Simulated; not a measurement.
The crystal is Sb (honeycomb multilayer).

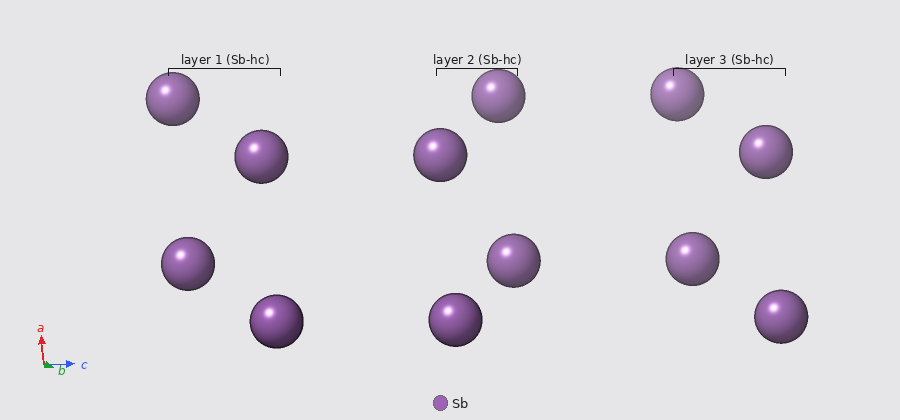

The structure (antimony purple). 2×1×1 cells are drawn.

The cell holds 6 atoms: 6 Sb. Its edges and angles: a = 4.079 Å, b = 4.079 Å, c = 49.100 Å, α = 90.0°, β = 90.0°, γ = 120.0°. Regions: layer 1 (Sb-hc), 2 atoms (2 Sb); layer 2 (Sb-hc), 2 atoms (2 Sb); layer 3 (Sb-hc), 2 atoms (2 Sb). Vacuum lies along c.

```
Sb
1.0
     4.07886    0.00000    0.00000
    -2.03943    3.53240    0.00000
     0.00000    0.00000   49.10000
Sb
6
Direct
  0.33333 0.66667 0.40160
  0.66667 0.33333 0.36810
  0.66667 0.33333 0.51676
  0.33333 0.66667 0.48324
  0.33333 0.66667 0.63190
  0.66667 0.33333 0.59840
```

The structure was relaxed with PBE-D3(BJ). The runs that relaxed it are not among those shown. Spin-orbit coupling is left out unless a run names it.

Gaps computed with an electronic-structure code without a self-energy: PBE 0.66 eV and PBE+SOC 0.52 eV.

Estimate the G0W0@PBE gap with 3×3×1 mesh, 841 empty bands, screening to 65 eV, PAW set soft_1 files.

About 0.51 eV: on its mesh the run moves the gap from 0.75 eV by −0.15 eV, and the mesh misses the edges by 0.09 eV. Spin-orbit coupling is not in that value; its −0.14 eV at the PBE level would bring it to about 0.38 eV. Bands and cutoff are finite, so the gap is not at the basis limit. The miss can reach some tenths of an eV and take either sign; the mesh is an error of its own. The mesh in the plane is coarse for a sheet; gap and any exciton binding can still move on denser ones. The many-body steps are scalar-relativistic: spin-orbit coupling is not in them.

What the underlying runs cost (Sb, 6 atoms, cutoff 420 eV), all on 4 threads of Arm Neoverse V1, shared host:

| run | level | k-mesh | empty bands | screening cutoff | frequencies | wall time |
| --- | --- | --- | --- | --- | --- | --- |
| SCF and bands | PBE | 6×6×1 | – | – | – | 11 s |
| G0W0 | PBE | 3×3×1 | 841 | 65 eV | contour deformation | 3.9 min |
| SCF and bands | PBE, spin-orbit | 6×6×1 | – | – | – | 72 s |

[Paths, hosts, dates, memory and timing lines, banners, echoed tables and standing remarks are left out of the program output.]

[Logs are printed without paths, hosts, clocks, repeated set-up lines and the standing remarks that a program may print on its own settings, such as how far it seeks lower states.]

[Runs of the session that timed out or met a known fault of the program may be left out.]

[Cells called generated may have been cut or substituted from an entry of the Crystallography Open Database or the Materials Project.]

[Hosts, paths, dates, database ids (printed as entryN), source tags and the programs' standing remarks are cut or masked in the printed files.]
